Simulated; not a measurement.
# 3-layer 2H-MoS2 (2H stacking) in a perpendicular field

What dipole does a perpendicular field induce in the 3-layer 2H-MoS2 (2H stacking), and does the gap follow? A positive field points along +c.

Program: an electronic-structure code. Level of theory: plane-wave DFT, PBE-D3(BJ), built-in PAW. Results are calculated unless marked as measured.

## (1) The structure

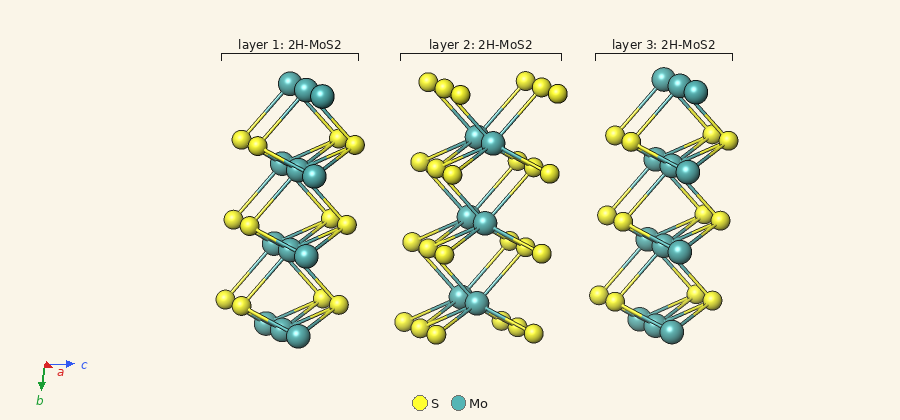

The starting structure, seen from the side, with the c axis across the page (sulfur yellow, molybdenum teal). 2×3×1 cells are drawn. Bonds to atoms that aren't drawn are left out. Some periodic images of atoms are drawn too.

The cell holds 9 atoms: 6 S and 3 Mo. Cell: a = 3.180 Å, b = 3.180 Å, c = 62.588 Å, α = 90.0°, β = 90.0°, γ = 120.0°. Regions: layer 1: 2H-MoS2, 3 atoms (2 S and 1 Mo); layer 2: 2H-MoS2, 3 atoms (2 S and 1 Mo); layer 3: 2H-MoS2, 3 atoms (2 S and 1 Mo). Vacuum lies along c.

## (2) Relaxing the slab

The starting cell is a guess, so the in-plane lattice and the atoms are relaxed first, with the slab cut off from its images along the normal.

The input, input.yaml:

```yaml
crystal:
  lattice:
    - [3.18, 0.0, 0.0]
    - [-1.59, 2.753960784, 0.0]
    - [0.0, 0.0, 62.587793216]
  atoms:
    - { symbol: S, position: [0.3333333333, 0.6666666667, 0.3738748212] }
    - { symbol: Mo, position: [0.0, 0.0, 0.399938991] }
    - { symbol: S, position: [0.3333333333, 0.6666666667, 0.4260031608] }
    - { symbol: S, position: [0.0, 0.0, 0.4739358302] }
    - { symbol: Mo, position: [0.3333333333, 0.6666666667, 0.5] }
    - { symbol: S, position: [0.0, 0.0, 0.5260641698] }
    - { symbol: S, position: [0.3333333333, 0.6666666667, 0.5739968392] }
    - { symbol: Mo, position: [0.0, 0.0, 0.600061009] }
    - { symbol: S, position: [0.3333333333, 0.6666666667, 0.6261251788] }
  periodic: [true, true, false]
kpoints:
  mp_grid: { grid: [12, 12, 1] }
hamiltonian:
  xc: pbe
  dispersion: d3bj
scf:
  occupations: { method: fermi_dirac, width: 0.05 }
  convergence: { dr2_threshold: 1.0e-09 }
relax:
  f_tol: 0.004
  max_steps: 90
  cell: {}
output:
  write_potential: true
  write_density: true
  volumetric_format: npy
```

On the command line:

```bash
$ dft run input.yaml --threads 4 --pin off --max-ram 8192MiB --backend cpu --events-out ev --progress --plain --runs-dir out
```

Numbers of over 12 decimals in the logs are rounded to 6 here.

What it wrote:

```text
Warning: relax.cell: scf.convergence.dr2_threshold = 1e-9 eV is looser than the 1.35336253919e-10 eV advised for a relaxation that steers and ends on the stress (1e-10 eV for each atom of the cell: 9, times the square of relax.cell.stress_2d_tol = 0.05 N/m over 25.8 Å (the atoms' height at the walk's start and 5 Å past either face), 1.939e-2 GPa, over a crystal's default 0.05). What an SCF threshold leaves in a stress goes as its square root, and in the free energy as the threshold itself, and one threshold admits the most on a small cell: [figures from the program's tests cut] Set scf.convergence.dr2_threshold to 1.35336253919e-10 eV or tighter. [rest of the remark cut]
Engine: dft, x86_64-unknown-linux-gnu
Pseudopotentials: kind: paw
Pseudopotential: S, paw, valence charge 6, recommended cutoff 420 eV (normal), S.paw
Pseudopotential: Mo, paw, valence charge 14, recommended cutoff 420 eV (normal), Mo.paw
Functional definition: PBE
  parameter kappa = 0.804
  parameter beta = 0.066725
  exchange = pbe_x(kappa = kappa, mu = beta*pi^2/3)
  correlation = pbe_c(beta = beta)
Crystal: 9 atoms, lattice volume = 548.119 Å³
Basis set: ecut = 420 eV, 10757 PW (Γ), exchange–correlation on 48×48×864 points (8 copies of the dense FFT grid, shifted against one another)
Bands: 48, of which v1, the nominal top of the filled ones, is band 39 counted from 1 (38 counted from 0)
Symmetry: 12 space group operations
Space group: P-6m2 (ITA 187), of the structure as read, at distance tolerance 8.2e-5 Å
k-points: 19 of 144 (time reversal used)
Non-local potential: S, projectors of the file, l = 0: 2, l = 1: 2, l = 2: 2
Non-local potential: Mo, projectors of the file, l = 0: 3, l = 1: 2, l = 2: 2, l = 3: 1
PAW form: soft (Blöchl's): semilocal exchange-correlation on the pseudo side does not see the compensation charge
PAW one-centre angular grid: S, 110 points (default); XC on 64 Gauss nodes
PAW one-centre angular grid: Mo, 590 points (default); XC on 64 Gauss nodes
Initial density: superposition of atomic densities (neutral atoms: chi_scale 0, normalization atom), corrected by the library's trained network
Initial wavefunctions: pseudopotential atomic-orbital guess
Functional: x = pbe(κ = 0.804, μ = 0.219515), c = pbe(β = 0.066725)
SCF iter   1: F=—  HF=-20291.509186 eV  |F-HF|=—  |Δ(HF+E_count)|=         —  Δρ=3.12e-3  dr2=1.30e-1  ethr=1.77e-3  ⟨swp⟩=14.7  Hψ=6310  notcnv=0
preconditioner: auto → Resta (q_TF=auto, 1.971 Å⁻¹)  ε∞=3.4  [insulator: Δε(μ)=1.055 eV  Ē_g=7.461 eV  σ=0.050 eV  W_gap=1.00  n_scr=38 (ndim 8)  ℏωp=11.7 eV  f_vac=0.689  D(μ)=0.00/eV (n_scr^D=0)  ε∞_Penn≈3.4  vacuum switching on, ρ_ref=4.0e-3 e/Å³]
SCF iter   2: F=—  HF=-20291.528113 eV  |F-HF|=—  |Δ(HF+E_count)|=   1.89e-2  Δρ=2.35e-3  dr2=1.49e-1  ethr=1.66e-4  ⟨swp⟩=4.2  Hψ=1966  notcnv=0  defer=25
SCF iter   3: F=—  HF=-20291.519170 eV  |F-HF|=—  |Δ(HF+E_count)|=   8.94e-3  Δρ=1.22e-3  dr2=3.43e-3  ethr=1.66e-4  ⟨swp⟩=2.9  Hψ=1562  notcnv=0  defer=25
SCF iter   4: F=—  HF=-20291.524113 eV  |F-HF|=—  |Δ(HF+E_count)|=   4.94e-3  Δρ=3.96e-4  dr2=2.27e-3  ethr=4.40e-6  ⟨swp⟩=3.1  Hψ=2024  notcnv=0  defer=25
SCF iter   5: F=—  HF=-20291.523873 eV  |F-HF|=—  |Δ(HF+E_count)|=   2.40e-4  Δρ=1.17e-4  dr2=2.04e-4  ethr=2.92e-6  ⟨swp⟩=2.6  Hψ=1373  notcnv=0  defer=25
SCF iter   6: F=—  HF=-20291.523872 eV  |F-HF|=—  |Δ(HF+E_count)|=   9.98e-7  Δρ=3.55e-5  dr2=1.02e-5  ethr=2.61e-7  ⟨swp⟩=3.2  Hψ=1880  notcnv=0  defer=25
SCF iter   7: F=—  HF=-20291.523875 eV  |F-HF|=—  |Δ(HF+E_count)|=   3.51e-6  Δρ=2.30e-5  dr2=8.66e-6  ethr=1.30e-8  ⟨swp⟩=3.5  Hψ=2013  notcnv=0  defer=25
SCF iter   8: F=—  HF=-20291.523868 eV  |F-HF|=—  |Δ(HF+E_count)|=   7.03e-6  Δρ=8.48e-6  dr2=9.48e-7  ethr=1.11e-8  ⟨swp⟩=2.5  Hψ=1379  notcnv=0  defer=25
SCF iter   9: F=—  HF=-20291.523890 eV  |F-HF|=—  |Δ(HF+E_count)|=   2.14e-5  Δρ=3.91e-6  dr2=1.83e-7  ethr=1.22e-9  ⟨swp⟩=3.1  Hψ=1788  notcnv=0  defer=25
SCF iter  10: F=—  HF=-20291.523890 eV  |F-HF|=—  |Δ(HF+E_count)|=   1.54e-8  Δρ=8.77e-7  dr2=7.72e-9  ethr=2.34e-10  ⟨swp⟩=3.3  Hψ=1888  notcnv=0  defer=25
SCF iter  11: F=-20291.523890 eV  HF=-20291.523890 eV  |F-HF|=1.99e-9  |Δ(HF+E_count)|=  1.71e-10  Δρ=2.58e-7  dr2=5.98e-10  ethr=1.28e-12  ⟨swp⟩=10.9  Hψ=8885  notcnv=0
SCF 1 converged in 11 iterations: F = -20291.523890 eV  dr2 = 5.98e-10
  greatest PAW one-centre occupation: 0.998 electrons in one spin orbital (limit 2), on the Mo atom at site 4 (counted from 0), in its partial waves of l = 0
relax step   1: F+E_penalty+E_count = -20291.52388973 eV  Δ(F+E_penalty+E_count) = +0.000e0 eV  max|allowed force component| = 1.254e0 eV/Å  Δτ_max = 0.0000 Å  P = -11.671 N/m  Ω = 548.119 Å³  fix = [c, alpha, beta]  reactions: c -0.000 N/m  (11 SCF iters, accepted)
Crystal: 9 atoms, lattice volume = 545.413 Å³
Basis set: ecut = 420 eV, 10661 PW (Γ), exchange–correlation on 48×48×864 points (8 copies of the dense FFT grid, shifted against one another)
Initial density: handed on by an earlier stage of this run
Initial wavefunctions: those handed on with the density
iter 1 solved again at ethr=3.12e-4 eV; its pass at ethr=3.10e-3 eV (dr2=2.44e-1 eV) is discarded
SCF iter   1: F=—  HF=-20291.781422 eV  |F-HF|=—  |Δ(HF+E_count)|=         —  Δρ=6.88e-3  dr2=2.74e-1  ethr=3.12e-4  ⟨swp⟩=2.9  Hψ=6598  notcnv=0
eigensolver tolerance schedule calibrated: the retry pair's looser diagonalisation under-reported the residual by θ = 0.11 (0.11/decade); ethr = c·dr2/N_el runs at the constant in force after the calibration composes with the one it found (an armed cap, an earlier calibration), c = 8.2e-2
preconditioner: auto → Resta (q_TF=auto, 1.973 Å⁻¹)  ε∞=3.2  [insulator: Δε(μ)=0.851 eV  Ē_g=7.836 eV  σ=0.050 eV  W_gap=1.00  n_scr=38 (ndim 8)  ℏωp=11.7 eV  f_vac=0.697  D(μ)=0.00/eV (n_scr^D=0)  ε∞_Penn≈3.2  vacuum switching on, ρ_ref=4.5e-3 e/Å³]
SCF iter   2: F=—  HF=-20291.747031 eV  |F-HF|=—  |Δ(HF+E_count)|=   3.44e-2  Δρ=3.75e-3  dr2=1.10e-1  ethr=2.87e-4  ⟨swp⟩=4.1  Hψ=1982  notcnv=0  defer=8
SCF iter   3: F=—  HF=-20291.734527 eV  |F-HF|=—  |Δ(HF+E_count)|=   1.25e-2  Δρ=2.30e-3  dr2=3.36e-2  ethr=1.16e-4  ⟨swp⟩=3.7  Hψ=1902  notcnv=0  defer=15
SCF iter   4: F=—  HF=-20291.731344 eV  |F-HF|=—  |Δ(HF+E_count)|=   3.18e-3  Δρ=8.01e-4  dr2=4.62e-3  ethr=3.52e-5  ⟨swp⟩=2.4  Hψ=1520  notcnv=0  defer=17
SCF iter   5: F=—  HF=-20291.730979 eV  |F-HF|=—  |Δ(HF+E_count)|=   3.65e-4  Δρ=2.54e-4  dr2=7.10e-4  ethr=4.83e-6  ⟨swp⟩=3.4  Hψ=1831  notcnv=0  defer=16
[...]
SCF iter   6: F=—  HF=-20291.842952 eV  |F-HF|=—  |Δ(HF+E_count)|=   1.84e-4  Δρ=1.23e-4  dr2=1.91e-4  ethr=3.25e-6  ⟨swp⟩=3.1  Hψ=1586  notcnv=0  defer=24
SCF iter   7: F=—  HF=-20291.842946 eV  |F-HF|=—  |Δ(HF+E_count)|=   5.59e-6  Δρ=5.42e-5  dr2=2.05e-5  ethr=2.45e-7  ⟨swp⟩=3.3  Hψ=1983  notcnv=0  defer=24
SCF iter   8: F=—  HF=-20291.842979 eV  |F-HF|=—  |Δ(HF+E_count)|=   3.26e-5  Δρ=2.68e-5  dr2=9.67e-6  ethr=2.63e-8  ⟨swp⟩=3.2  Hψ=1905  notcnv=0  defer=24
SCF iter   9: F=—  HF=-20291.842969 eV  |F-HF|=—  |Δ(HF+E_count)|=   1.03e-5  Δρ=6.28e-6  dr2=2.49e-7  ethr=1.24e-8  ⟨swp⟩=2.8  Hψ=1517  notcnv=0  defer=24
SCF iter  10: F=—  HF=-20291.842995 eV  |F-HF|=—  |Δ(HF+E_count)|=   2.62e-5  Δρ=2.43e-6  dr2=3.01e-8  ethr=3.20e-10  ⟨swp⟩=3.6  Hψ=2308  notcnv=0  defer=25
SCF iter  11: F=—  HF=-20291.842995 eV  |F-HF|=—  |Δ(HF+E_count)|=   1.24e-8  Δρ=6.92e-7  dr2=7.26e-9  ethr=3.86e-11  ⟨swp⟩=3.1  Hψ=1971  notcnv=0  defer=26
SCF iter  12: F=—  HF=-20291.842995 eV  |F-HF|=—  |Δ(HF+E_count)|=   1.78e-9  Δρ=3.06e-7  dr2=1.60e-9  ethr=9.31e-12  ⟨swp⟩=3.1  Hψ=1706  notcnv=0  defer=26
SCF iter  13: F=-20291.842995 eV  HF=-20291.842995 eV  |F-HF|=2.33e-10  |Δ(HF+E_count)|=  4.98e-10  Δρ=9.85e-8  dr2=4.96e-11  ethr=1.28e-12  ⟨swp⟩=11.8  Hψ=7164  notcnv=0
SCF 3 converged in 13 iterations: F = -20291.842995 eV  dr2 = 4.96e-11
relax step   3: F+E_penalty+E_count = -20291.84299481 eV  Δ(F+E_penalty+E_count) = -1.120e-1 eV  max|allowed force component| = 1.125e-1 eV/Å  Δτ_max = 0.1934 Å  P = +0.771 N/m  Ω = 535.577 Å³  energy of the carried Pulay correction = +3.875e-4 eV  fix = [c, alpha, beta]  reactions: c +0.000 N/m  (13 SCF iters, accepted)
[...]
relax step   4: F+E_penalty+E_count = -20291.84577575 eV  Δ(F+E_penalty+E_count) = -2.781e-3 eV  max|allowed force component| = 7.211e-3 eV/Å  Δτ_max = 0.0386 Å  P = -0.122 N/m  Ω = 538.266 Å³  energy of the carried Pulay correction = +3.036e-4 eV  fix = [c, alpha, beta]  reactions: c -0.000 N/m  (12 SCF iters, accepted)
[...]
relax step   5: F+E_penalty+E_count = -20291.84593093 eV  Δ(F+E_penalty+E_count) = -1.552e-4 eV  max|allowed force component| = 3.679e-3 eV/Å  Δτ_max = 0.0150 Å  P = -0.000 N/m  Ω = 538.160 Å³  energy of the carried Pulay correction = +3.069e-4 eV  fix = [c, alpha, beta]  reactions: c -0.000 N/m  (10 SCF iters, accepted)
Initial wavefunctions: pseudopotential atomic-orbital guess (no wavefunctions were taken with the density)
iter 1 solved again at ethr=8.78e-8 eV; its pass at ethr=3.10e-3 eV (dr2=6.85e-5 eV) is discarded
SCF iter   1: F=—  HF=-20291.845501 eV  |F-HF|=—  |Δ(HF+E_count)|=         —  Δρ=1.41e-5  dr2=1.61e-7  ethr=8.78e-8  ⟨swp⟩=7.2  Hψ=11402  notcnv=0
preconditioner: auto → Resta (q_TF=auto, 1.977 Å⁻¹)  ε∞=3.3  [insulator: Δε(μ)=1.007 eV  Ē_g=7.805 eV  σ=0.050 eV  W_gap=1.00  n_scr=38 (ndim 8)  ℏωp=11.8 eV  f_vac=0.698  D(μ)=0.00/eV (n_scr^D=0)  ε∞_Penn≈3.3  vacuum switching on, ρ_ref=4.4e-3 e/Å³]
SCF iter   2: F=—  HF=-20291.845607 eV  |F-HF|=—  |Δ(HF+E_count)|=   1.06e-4  Δρ=6.72e-6  dr2=3.79e-8  ethr=2.07e-10  ⟨swp⟩=4.1  Hψ=2777  notcnv=0
SCF iter   3: F=—  HF=-20291.845607 eV  |F-HF|=—  |Δ(HF+E_count)|=   3.18e-8  Δρ=2.08e-6  dr2=4.01e-8  ethr=4.86e-11  ⟨swp⟩=3.0  Hψ=1932  notcnv=0
SCF iter   4: F=—  HF=-20291.845607 eV  |F-HF|=—  |Δ(HF+E_count)|=   3.73e-9  Δρ=6.88e-7  dr2=1.66e-9  ethr=4.86e-11  ⟨swp⟩=2.7  Hψ=1497  notcnv=0
SCF iter   5: F=-20291.845607 eV  HF=-20291.845607 eV  |F-HF|=1.28e-9  |Δ(HF+E_count)|=  8.59e-10  Δρ=1.87e-7  dr2=9.56e-11  ethr=1.28e-12  ⟨swp⟩=14.7  Hψ=7892  notcnv=0
SCF 6 converged in 5 iterations: F = -20291.845607 eV  dr2 = 9.56e-11
relax step   6: F+E_penalty+E_count = -20291.84560685 eV  Δ(F+E_penalty+E_count) = +3.241e-4 eV  max|allowed force component| = 3.715e-3 eV/Å  Δτ_max = 0.0000 Å  P = +0.002 N/m  Ω = 538.160 Å³  fix = [c, alpha, beta]  reactions: c +0.000 N/m  stress off target by 2.32e-3 N/m on what of the cell is left free  SCF on the basis re-selected at this cell (its energy is not comparable with the rows above)  (5 SCF iters)
basis re-selected at this cell: Δ(F+E_penalty+E_count) = +3.241e-4 eV, ΔP = +0.003 N/m vs the last step (what re-selecting the basis moved, of the pressure what is left beyond the Pulay correction that the steps carried, after the strain that the cell walked since its last selection, with what the two solves' SCF thresholds leave and, on support functions, any second-order correction that the steps lacked; it is no m [...]
SCF converged after 5 iterations
Free energy (F): -20291.845607 eV
Harris-Foulkes:  -20291.845607 eV  (|F-HF|=1.28e-9)
Internal energy: -20291.845605 eV  (E = F + TS)
E sigma→0 (E₀):  -20291.845606 eV
Entropy (-TS):   -0.000002 eV (-0.000 meV/atom)
Fermi energy:    -4.846798 eV
--- Per-component energies (eV) ---
  E_band       = -1729.143718
  E_kinetic    = 1970.650544
  E_local      = -631959.242778  (includes V_loc(G=0)·N_el)
  E_nonlocal   = 597.684192
  E_hartree    = 314669.215064
  E_xc         = -1136.575021
  E_vxc        = -1216.457672  (∫ρ·V_xc dr)
  E_paw        = -13204.738186  (= ΣΔE_a)
  E_vpaw       = -460.208782  (= ΣTr[D̂ρ^β])
  E_aug_tail   = 0.000119  (compensation charges beyond the density's cutoff)
  E_ewald      = 308774.720910
  E_disp       = -3.560449  (pairwise vdW)
  E_smearing   = -0.000002  (= −TS)
  E_closure    = -0.000000  (closes the sum)
  Σ components = -20291.845607   (vs F -20291.845607, Δ=0.00e0)
--- Forces (eV/Å), atoms counted from 1 ---
  atom   1  S      0.00000000     0.00000000    -0.00127126
  atom   2  Mo     0.00000000     0.00000000    -0.00133108
  atom   3  S      0.00000000     0.00000000     0.00371543
  atom   4  S     -0.00000000     0.00000000    -0.00332118
  atom   5  Mo    -0.00000000    -0.00000000     0.00000000
  atom   6  S     -0.00000000    -0.00000000     0.00332118
  atom   7  S      0.00000000     0.00000000    -0.00371543
  atom   8  Mo     0.00000000    -0.00000000     0.00133108
  atom   9  S      0.00000000     0.00000000     0.00127126
  max |Σ_I F_I| component: 8.10e-17 eV/Å
--- 2D stress c σ (N/m, compression-positive) ---
        0.002324       0.000000      -0.000000
        0.000000       0.002324      -0.000000
       -0.000000      -0.000000       0.000000
  P = ½ c Tr σ = 0.0023 N/m
--- Band table (eV; the first three rows and the last of 19) ---
  k-point 0: bands = [... 35 lower, -6.9564, -6.2677, -5.6326, -5.3023, -3.1156, -3.1156, -3.0954, -3.0954, ... 5 higher]
  k-point 1: bands = [... 35 lower, -6.7049, -6.2701, -5.7279, -5.4922, -3.2243, -3.2131, -3.2018, -3.1275, ... 5 higher]
  k-point 2: bands = [... 35 lower, -6.6846, -6.3788, -6.1183, -6.0471, -3.7002, -3.5630, -3.3860, -3.3567, ... 5 higher]
  k-point 18: bands = [... 35 lower, -8.0088, -6.0098, -5.9350, -5.8676, -4.1469, -4.1366, -4.1356, -3.3410, ... 5 higher]
  the weakly bound empty levels are not read free of the cell's end (no_gap_told)
--- Relaxed structure (5 steps of the walk, 5 accepted, 1 SCFs on fresh bases) ---
  F+E_penalty+E_count = -20291.84560685 eV   max|allowed force component| = 3.715e-3 eV/Å   (the final SCF, on the basis selected at the relaxed cell)
  cell:  # Å, volume = 538.1598 Å³
    - [3.150979, -1.611001622094024e-18, 0]
    - [-1.575489, 2.728828, 0]
    - [0, 0, 62.587793216]
  atoms:
    - { symbol: S, position: [0.333333, 0.666667, 0.378210] }
    - { symbol: Mo, position: [-1.2090818547494238e-18, -2.1701890401338503e-17, 0.403259] }
    - { symbol: S, position: [0.333333, 0.666667, 0.428281] }
    - { symbol: S, position: [-3.839445414220051e-19, -2.1701890401338506e-17, 0.474990] }
    - { symbol: Mo, position: [0.333333, 0.666667, 0.5] }
    - { symbol: S, position: [3.8394454142190185e-19, -2.1701890401338512e-17, 0.525010] }
    - { symbol: S, position: [0.333333, 0.666667, 0.571719] }
    - { symbol: Mo, position: [1.209081854749316e-18, -2.1701890401338488e-17, 0.596741] }
    - { symbol: S, position: [0.333333, 0.666667, 0.621790] }
```

It took 1.8 min on 4 threads of Intel Xeon at 2.70GHz, shared host; peak memory 1.2 GiB.

The steps of the relaxation:

| step | energy less that of the first step (eV) | largest force component (eV/Å) | volume (Å³) |
| --- | --- | --- | --- |
| 1 | 0.0000 | 1.2538 | 548.12 |
| 2 | -0.2071 | 0.8224 | 545.41 |
| 3 | -0.3191 | 0.1125 | 535.58 |
| 4 | -0.3219 | 0.0072 | 538.27 |
| 5 | -0.3220 | 0.0037 | 538.16 |
| 6* | -0.3217 | 0.0037 | 538.16 |

Relaxation steps marked * repeat the geometry before them on a plane-wave basis chosen anew for their cell, so energy and pressure can jump there.

Forces are held to the 12 operations that the run works with; a distortion that breaks them can't arise in this run.

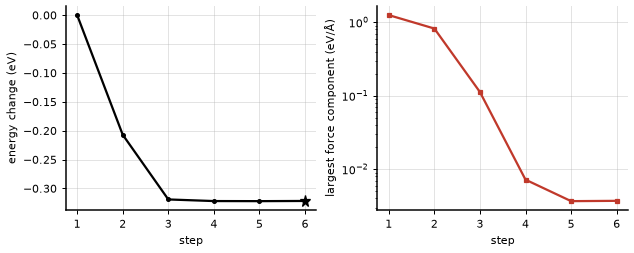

Energy and largest force along the relaxation. Stars mark steps on a basis chosen anew.

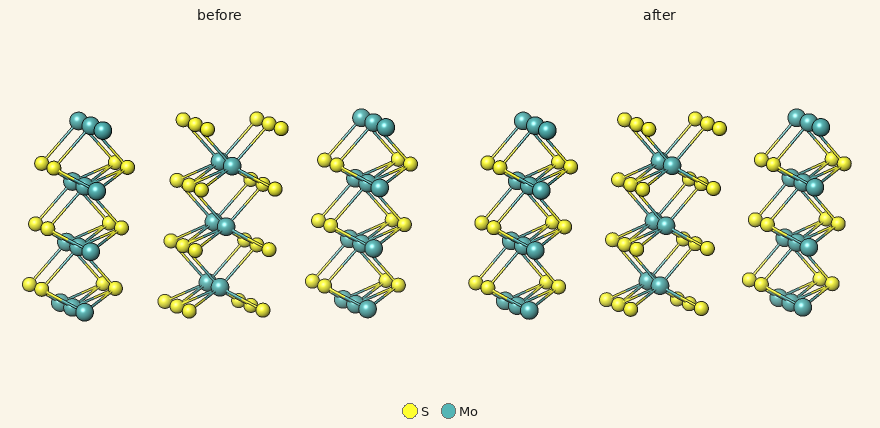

Before and after, at one scale. Bonds to atoms that aren't drawn are left out.

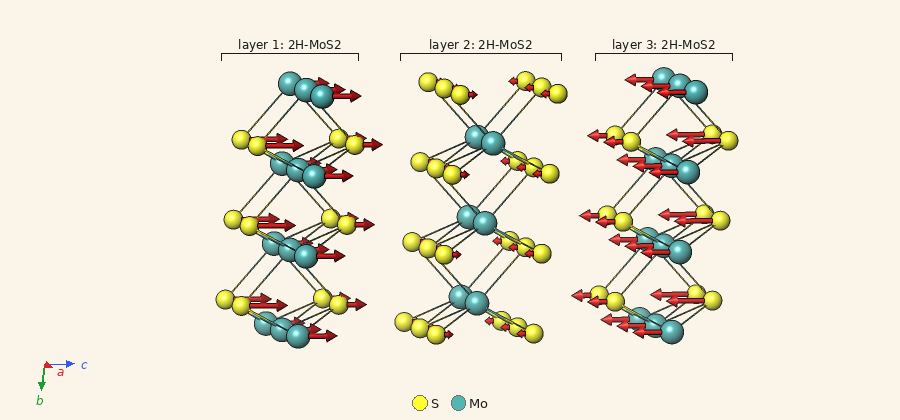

Displacements in the relaxation, exaggerated, measured against the changing cell; the longest in the cell stands for 0.27 Å. Bonds to atoms that aren't drawn are left out. 2×3×1 cells are drawn. Some periodic images of atoms are drawn too.

| cell as run | before | after | change |
| --- | --- | --- | --- |
| a (Å) | 3.180 | 3.151 | -0.9 % |
| b (Å) | 3.180 | 3.151 | -0.9 % |

The atoms that moved most (Å, along periodic axes as changes of fractional coordinates times the final cell, across vacuum about the mean position):

| atom | dx | dy | dz | length |
| --- | --- | --- | --- | --- |
| S1 | 0.000 | 0.000 | 0.271 | 0.271 |
| S9 | 0.000 | 0.000 | -0.271 | 0.271 |
| Mo2 | 0.000 | 0.000 | 0.208 | 0.208 |
| Mo8 | 0.000 | 0.000 | -0.208 | 0.208 |
| S7 | 0.000 | 0.000 | -0.143 | 0.143 |
| S3 | 0.000 | 0.000 | 0.143 | 0.143 |
| S4 | 0.000 | 0.000 | 0.066 | 0.066 |
| S6 | 0.000 | 0.000 | -0.066 | 0.066 |

The lattice constant a goes from 3.180 to 3.151 Å.

[end of part 1 of 3]

[Logs are printed without paths, hosts, clocks, repeated set-up lines and the standing remarks that a program may print on its own settings, such as how far it seeks lower states.]

[Hosts, paths, dates, database ids (printed as entryN), source tags and the programs' standing remarks are cut or masked in the printed files.]

[Maps of the electrostatic potential energy from the program leave out the sawtooth potential of an applied field or a dipole correction, so their vacuum need not be flat; planar profiles and work functions include it.]
